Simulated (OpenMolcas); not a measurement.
# CH4FSi (SMILES [CH2][SiH2]F), step by step, part 3 of 4

OpenMolcas 26.06. Earlier steps stand in the parts before.

**5. The energy along one coordinate at SC-NEVPT2(3,3)/ANO-RCC-VDZP (DKH2, pt2 variant SC-NEVPT2) (run 4)**

step4.input

```
* CH4FSi NEVPT2
>>> COPY $CurrDir/step2.RasOrb $Project.RasOrb
>>> ForEach K in (1, 2, 3, 4, 5, 6, 7, 8, 9)
&GATEWAY
Coord
$CurrDir/point$K.xyz
Basis
ANO-RCC-VDZP
Group
NoSym
&SEWARD
&RASSCF
FileOrb
$Project.RasOrb
Spin
2
Nactel
3 0 0
Inactive
15
Ras2
3
OrbListing
Nothing
OrbAppear
Compact
&CASPT2
SC-NEVPT2
Frozen
7
>>> EndDo
```

Started as:

```console
$ export MOLCAS_MEM=1860
$ pymolcas step4.input > step4.log
```

Output:

```text
--- Start Module: gateway ---

                                              &GATEWAY

                       available to each process: 1.9 GB of memory, 1 thread

++    Symmetry information:
      ---------------------

                    Character Table for C1

                             E
                    a        1  x, y, xy, Rz, z, xz, Ry, yz, Rx, I
--

++    Basis set information:
      ----------------------

      Basis set label: C.ANO-RCC...3S2P1D.

      Electronic valence basis set:
      ------------------
      Associated Effective Charge   6.000000 au
      Associated Actual Charge      6.000000 au
      Nuclear Model: Point charge

      Shell  nPrim  nBasis  Cartesian Spherical Contaminant
         s      14       3        X
         p       9       2        X
         d       4       1                 X

      Basis set label: SI.ANO-RCC...4S3P1D.

      Electronic valence basis set:
      ------------------
      Associated Effective Charge  14.000000 au
      Associated Actual Charge     14.000000 au
      Nuclear Model: Point charge

      Shell  nPrim  nBasis  Cartesian Spherical Contaminant
         s      17       4        X
         p      12       3        X
         d       5       1                 X

      Basis set label: F.ANO-RCC...3S2P1D.

      Electronic valence basis set:
      ------------------
      Associated Effective Charge   9.000000 au
      Associated Actual Charge      9.000000 au
      Nuclear Model: Point charge

      Shell  nPrim  nBasis  Cartesian Spherical Contaminant
         s      14       3        X
         p       9       2        X
         d       4       1                 X

      Basis set label: H.ANO-RCC...2S1P.

      Electronic valence basis set:
      ------------------
      Associated Effective Charge   1.000000 au
      Associated Actual Charge      1.000000 au
      Nuclear Model: Point charge

      Shell  nPrim  nBasis  Cartesian Spherical Contaminant
         s       8       2        X
         p       4       1        X
--

++    Molecular structure info:
      -------------------------

                    ************************************************
                    **** Cartesian Coordinates / bohr, angstrom ****
                    ************************************************

     Center  Label                x              y              z                     x              y              z
        1      C1              -1.772877       0.390327      -1.243398             -0.938166       0.206552      -0.657978
        2      SI2              0.987068      -0.438129       0.662013              0.522334      -0.231848       0.350322
        3      F3               1.108011      -3.446951       0.960589              0.586334      -1.824048       0.508322
        4      H4              -2.902619      -0.880612      -1.962481             -1.536000      -0.466000      -1.038500
        5      H5              -2.271953       2.335989      -1.663106             -1.202266       1.236152      -0.880078
        6      H6               0.838347       0.672841       3.237331              0.443634       0.356052       1.713122
        7      H7               3.378328       0.392972      -0.555349              1.787734       0.207952      -0.293878

                    ***************************************
                    *    InterNuclear Distances / bohr    *
                    ***************************************

               1 C1            2 SI2           3 F3            4 H4            5 H5            6 H6
    1 C1       0.000000
    2 SI2      3.454595        0.000000
    3 F3       5.280320        3.026018        0.000000
    4 H4       1.846262        4.713112        5.587091        0.000000
    5 H5       2.052031        4.870640        7.193770        3.291487        0.000000
    6 H6       5.193769        2.808672        4.714760        6.591365        6.037741        0.000000
    7 H7       5.196954        2.809060        4.711414        6.561428        6.076851        4.573210

               7 H7
    7 H7       0.000000

                    *******************************************
                    *    InterNuclear Distances / angstrom    *
                    *******************************************

               1 C1            2 SI2           3 F3            4 H4            5 H5            6 H6
    1 C1       0.000000
    2 SI2      1.828093        0.000000
    3 F3       2.794225        1.601300        0.000000
    4 H4       0.977000        2.494071        2.956561        0.000000
    5 H5       1.085888        2.577432        3.806779        1.741780        0.000000
    6 H6       2.748424        1.486285        2.494943        3.488000        3.195035        0.000000
    7 H7       2.750109        1.486491        2.493173        3.472158        3.215731        2.420039

               7 H7
    7 H7       0.000000

                    **************************************
                    *    Valence Bond Angles / degree    *
                    **************************************
                          Atom centers                 Phi
                      4 H4       1 C1       5 H5       115.10
                      6 H6       2 SI2      7 H7       108.99
--

            Nuclear Potential Energy            108.31558080 au

--- Stop Module: gateway /rc=_RC_ALL_IS_WELL_ ---

--- Start Module: seward ---

                                              &SEWARD

                       available to each process: 1.9 GB of memory, 1 thread

[... 121 lines left out ...]
                                         RASSCF iterations: Energy and convergence statistics
[... 22 lines left out ...]
      conf/sym  111     Coeff  Weight
[... 24 lines left out ...]
      Final state energy(ies):
[... 101 lines left out ...]
      Spin density orbitals for root   1 are written to the SPDORB.1 file
[... 93 lines left out ...]
      Reference energy:        -429.3564485338
[... 16 lines left out ...]
      Total energy:            -429.7540526634
[... 292 lines left out ...]
      Convergence after 10 iterations
[... 16 lines left out ...]
      Natural orbitals and occupation numbers for root  1
[... 23 lines left out ...]
::    RASSCF root number  1 Total energy:   -429.36773159
[... 110 lines left out ...]
 ###    WARNING: User changed nr of frozen orbitals.                         ###
[... 84 lines left out ...]
      Total energy:            -429.7655705498
[... 15 lines left out ...]
      Reference weight:           0.89072
[... 298 lines left out ...]
      Note: transformation to natural orbitals
[... 12 lines left out ...]
      *                                                    Final results                                                     *
[... 20 lines left out ...]
      Von Neumann Entropy (Root   1) =  0.59993
[... 155 lines left out ...]
      Imaginary shift                            0.00
[... 40 lines left out ...]
      Reference weight:           0.88948
[... 27 lines left out ...]
::    SC-NEVPT2 Root  1     Total energy:   -429.76004217
[... 287 lines left out ...]
      printout of CI-coefficients larger than  0.05 for root  1
[... 13 lines left out ...]
++    Final optimization conditions:
[... 46 lines left out ...]
      Dipole Moment (debye):
[... 144 lines left out ...]
 Compute H0 matrices for state    1
[... 29 lines left out ...]
  FINAL SC-NEVPT2 RESULT:
[... 219 lines left out ...]
      Nuclear repulsion energy =  106.36206580
[... 89 lines left out ...]
      energy=    -429.307220
[... 16 lines left out ...]
      RASSCF energy for state  1                   -429.30722014
[... 110 lines left out ...]
      Natural orbitals for root   1 are written to the RASORB.1 file
[... 92 lines left out ...]
  FINAL PC-NEVPT2 RESULT:
[... 15 lines left out ...]
      Reference energy:        -429.3072201445
[... 284 lines left out ...]
                                         RASSCF iterations: Energy and convergence statistics
[... 22 lines left out ...]
      conf/sym  111     Coeff  Weight
[... 26 lines left out ...]
      Final state energy(ies):
[... 101 lines left out ...]
      Spin density orbitals for root   1 are written to the SPDORB.1 file
[... 93 lines left out ...]
      Reference energy:        -429.2680746999
[... 16 lines left out ...]
      Total energy:            -429.6585390420
[... 291 lines left out ...]
      Convergence after 11 iterations
[... 18 lines left out ...]
      Natural orbitals and occupation numbers for root  1
[... 23 lines left out ...]
::    RASSCF root number  1 Total energy:   -429.23692043
[... 110 lines left out ...]
 ###    WARNING: User changed nr of frozen orbitals.                         ###
[... 84 lines left out ...]
      Total energy:            -429.6233259811
[... 15 lines left out ...]
      Reference weight:           0.89061
[... 297 lines left out ...]
      Note: transformation to natural orbitals
[... 14 lines left out ...]
      *                                                    Final results                                                     *
[... 20 lines left out ...]
      Von Neumann Entropy (Root   1) =  1.39935
[... 155 lines left out ...]
      Imaginary shift                            0.00
[... 40 lines left out ...]
      Reference weight:           0.89194
[... 27 lines left out ...]
::    SC-NEVPT2 Root  1     Total energy:   -429.60145724
[... 286 lines left out ...]
      printout of CI-coefficients larger than  0.05 for root  1
[... 14 lines left out ...]
++    Final optimization conditions:
[... 46 lines left out ...]
      Dipole Moment (debye):
[... 8 lines left out ...]
                  YZ= -2.5280E-01              ZZ=  7.6949E-02
--

      Mulliken spin population analysis for root number:  1
      ---------------------------------------------------

++    Molecular charges:
      ------------------

      Mulliken spin population per centre
      ---------------------------

                C1      SI2     F3      H4      H5      H6      H7
      Total    1.2334  0.0697 -0.0002 -0.3336  0.0182  0.0063  0.0062

      Total electronic spin=    1.000000
--

      LoProp population analysis for root number:  1
      -----------------------------------------------

++    LoProp analysis:
      ----------------

++    Static properties:
      ------------------

      LoProp Charges per center

                   C1       SI2      F3       H4       H5       H6       H7
      Nuclear      6.0000  14.0000   9.0000   1.0000   1.0000   1.0000   1.0000
      Electronic  -6.3571 -12.9168  -9.5513  -1.0000  -0.8758  -1.1494  -1.1496

      Total       -0.3571   1.0832  -0.5513  -0.0000   0.1242  -0.1494  -0.1496
--

      Natural Bond Order analysis for root number:  1

++    Natural Bond Order analysis
      ---------------------------
      Based on LoProp computed density
      -------------------------------------------------------------------------------------
      Atom A       Atom B       Bond Order
      -------------------------------------------------------------------------------------
      NBO located      0.999 non-bonded electrons on atom C1
      NBO located      0.997 non-bonded electrons on atom SI2
      NBO located      0.999 non-bonded electrons on atom SI2
      NBO located      1.000 non-bonded electrons on atom SI2
      NBO located      1.000 non-bonded electrons on atom SI2
      NBO located      1.000 non-bonded electrons on atom SI2
      NBO located      1.000 non-bonded electrons on atom F3
      NBO located      0.987 non-bonded electrons on atom F3
      NBO located      0.989 non-bonded electrons on atom F3
      The remaining    9.341 electrons are to be considered as diffuse
--

--

      Average orbitals are written to the RASORB file
      Natural orbitals for root   1 are written to the RASORB.1 file
      Spin density orbitals for root   1 are written to the SPDORB.1 file

--- Stop Module: rasscf /rc=_RC_ALL_IS_WELL_ ---
--- Module rasscf spent 3 seconds ---

--- Start Module: caspt2 ---

                                              &CASPT2

                       available to each process: 1.9 GB of memory, 1 thread

 ###############################################################################
 ###    WARNING: User changed nr of frozen orbitals.                         ###
 ###############################################################################

++    Wave function specifications:
      -----------------------------

      Number of closed shell electrons          16
      Number of electrons in active shells       3
      Max number of holes in RAS1 space          0
      Max number of electrons in RAS3 space      0
      Number of inactive orbitals                8
      Number of active orbitals                  3
      Number of secondary orbitals              48
      Spin quantum number                      0.5
      State symmetry                             1
      Number of CSFs                             8
      Number of CASSCF root(s) available         1
      NEVPT2 state passed to geometry opt.       1
      A file JOBMIX will be created
      This is a CASSCF or RASSCF reference function
--

++    Orbital specifications:
      -----------------------

      Symmetry species                           1
                                                 a
      Frozen orbitals                            7
      Inactive orbitals                          8
      Active orbitals                            3
      Secondary orbitals                        48
      Deleted orbitals                           0
      Number of basis functions                 66
--

++    NEVPT2 specifications:
      ----------------------

      Type of calculation                        SS-NEVPT2
      Internal contraction for energies          partially and strongly contracted
                                                 (PC-NEVPT2 and SC-NEVPT2)
      Denominator threshold for SC-NEVPT2        1.00E-09
      Fock operator                              state-specific
      0th-order Hamiltonian                      DYALL
      IPEA shift                                 0.00
      Real shift                                 0.00
      Imaginary shift                            0.00
      The input orbitals will be transformed to quasi-canonical
--

--------------------------------------------------------------------------------
 Estimated memory requirements:
  POLY3 :                   250248
  RHS:                      313416
  SIGMA :                   362896
  PRPCTL:                        0
 Available workspace:    232487588

++ NEVPT2 computation for group   1

********************************************************************************
 Multi-State initialization phase begins for group   1
--------------------------------------------------------------------------------
********************************************************************************
 Compute H0 matrices for state    1
--------------------------------------------------------------------------------
--------------------------------------------------------------------------------
 H0 matrices have been computed.

********************************************************************************
  NEVPT2 EQUATION SOLUTION
--------------------------------------------------------------------------------

  Total nr of NEVPT2 parameters:
   Before reduction:      157596
   After  reduction:      152184

 Variance of |WF0>:       1.5179642729
-----------------------------------------------------------------------------------------------------------------------------

  FINAL PC-NEVPT2 RESULT:

      Reference energy:        -429.2131273091
      E2 (Non-variational):      -0.3807401644
      E2 (Variational):          -0.3807401644
      Total energy:            -429.5938674735
      Residual norm:              0.0000000000
      Reference weight:           0.89268

      Contributions to the PC-NEVPT2 correlation energy
      Active & Virtual Only:         -0.0051537343
      One Inactive Excited:          -0.0543111471
      Two Inactive Excited:          -0.3212752830

  FINAL SC-NEVPT2 RESULT:

      Reference energy:        -429.2131273091
      E2 (Non-variational):      -0.3807075847
      E2 (Variational):          -0.3807075847
      Total energy:            -429.5938348937
      Residual norm:              0.0000000000
      Reference weight:           0.89275

      Contributions to the SC-NEVPT2 correlation energy
      Active & Virtual only:         -0.0051513734
      One Inactive Excited:          -0.0542810666
      Two Inactive Excited:          -0.3212751446

   (Skip denominator check etc. with SC-NEVPT2 wavefunction)

   (Skipping property calculation,
    use PROP keyword to activate)
--

  Total SC-NEVPT2 energies:
::    SC-NEVPT2 Root  1     Total energy:   -429.59383489

  A NEW JOBIPH FILE NAMED 'JOBMIX' IS PREPARED.
********************************************************************************
--- Stop Module: caspt2 /rc=_RC_ALL_IS_WELL_ ---

>>> END FOREACH

.##################.
.# Happy landing! #.
.##################.

    Timing: Wall=116.24 User=102.81 System=12.28
```

Run time: 2 min. Hardware: 1 thread of Intel Xeon Platinum 8259CL at 2.50GHz (Skylake/Cascade Lake), shared host; peak memory 0.42 GiB.

The scan, from its lowest point:

| H4–C1 (Å) | energy (kJ/mol) |
| --- | --- |
| 0.977 | 28.9 |
| 1.085 | 0.0 |
| 1.194 | 13.2 |
| 1.357 | 70.7 |
| 1.574 | 168.3 |
| 1.845 | 279.7 |
| 2.171 | 372.6 |
| 2.605 | 429.6 |
| 3.256 | 449.6 |

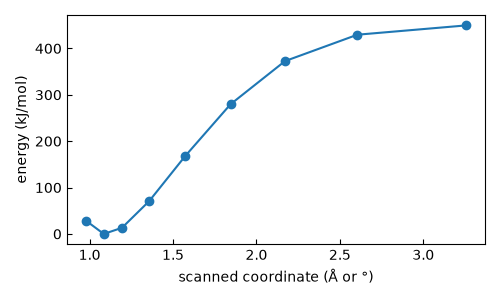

Energy along the scan.

(Continued in part 4 of 4.)
